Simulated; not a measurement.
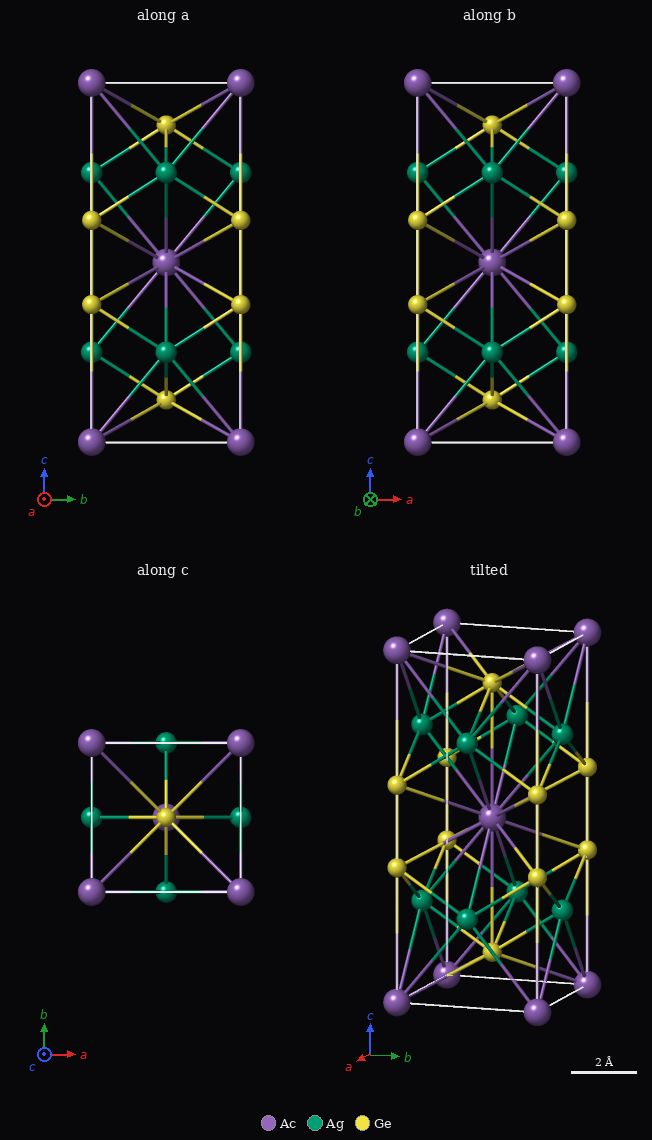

Structure drawing (ball-and-stick), viewed along the a axis, along the b axis, along the c axis and slightly off an axis. The edges of the conventional unit cell are marked.

Lattice parameters: a = 4.594 Å, b = 4.594 Å, c = 11.073 Å, α = 90.00°, β = 90.00°, γ = 90.00°. Put a along x and b in the xy plane.

Reconstruct the structure as a POSCAR file, with free fractional coordinates to two decimals.

Answer.
```
Ac Ag Ge
1.0
     4.594    0.000    0.000
     0.000    4.594    0.000
     0.000    0.000   11.073
Ac Ag Ge
2 4 4
Direct
  0.00 0.00 0.00
  0.50 0.50 0.50
  0.00 0.50 0.25
  0.50 0.00 0.25
  0.50 0.00 0.75
  0.00 0.50 0.75
  0.00 0.00 0.38
  0.50 0.50 0.12
  0.50 0.50 0.88
  0.00 0.00 0.62
```

The cell started as a structure type filled with these elements by a generator (whether the compound takes this form wasn't checked). The cell was then strained or its atoms displaced on purpose. It was relaxed at fixed volume with DFT PBEsol, scalar-relativistic, plane waves, PAW.

At this level of theory the cell isn't at rest (stretched, at -7 GPa), so its distances can differ from those at equilibrium, the more so the softer the solid.

The PBEsol fixed-volume relaxation behind this (5 atoms in its input) took 14 s of wall time on 8 threads of Arm Neoverse N1, with a peak memory of 1.2 GiB. Launch command: `dft run input.yaml --threads 8 --pin off --max-ram 12288MiB --backend cpu --events-out ev --progress --plain --runs-dir out`. The host was shared with other jobs. The program was a development build.
